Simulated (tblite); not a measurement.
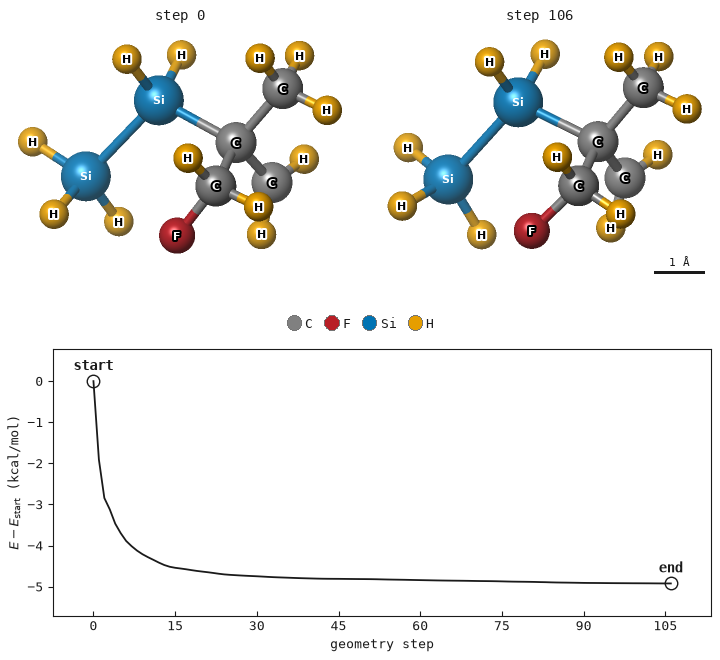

First and last geometry of a relaxation of C₄H₁₂FSi₂ (multiplicity 2), with the history of the run. Style: ball-and-stick. Shown at a tilt.

Theory: tblite 0.8.0, GFN2-xTB geometry optimisation, gas phase. 

What do the curves and the structures tell?

Answer. It converged. Over 106 geometry steps the energy falls by 4.92 kcal/mol. An H atom moves most after the best rigid fit: 0.44 Å. By element the largest moves are H 0.44 Å, C 0.18 Å, F 0.15 Å, Si 0.08 Å. Some distances before and after: C–C 1.517 → 1.452 Å, C–C 1.549 → 1.523 Å, C–F 1.351 → 1.377 Å, H–Si 1.493 → 1.469 Å. Bond angles that change, for instance: C–C–Si 110.0° → 102.7°, C–Si–H 108.4° → 102.3°, Si–Si–H 110.7° → 115.8°.

```
step  E − E(0), kcal/mol
   0                0.00
   1               -1.91
   2               -2.84
   3               -3.12
   4               -3.47
   5               -3.70
   6               -3.89
   7               -4.01
   8               -4.12
   9               -4.21
  10               -4.28
  15               -4.54
  20               -4.63
  25               -4.71
  30               -4.75
  35               -4.78
  40               -4.80
  45               -4.81
  50               -4.82
  55               -4.83
  61               -4.84
  66               -4.85
  71               -4.86
  76               -4.87
  81               -4.88
  86               -4.90
  91               -4.91
  96               -4.91
 101               -4.92
 106               -4.92
```

Time and hardware: the GFN2-xTB geometry optimisation behind this (19 atoms in its input) took 0.85 s of wall time on one thread of Arm Neoverse V1, with a peak memory of 0.18 GiB. The host was shared with other jobs, which can slow a run.
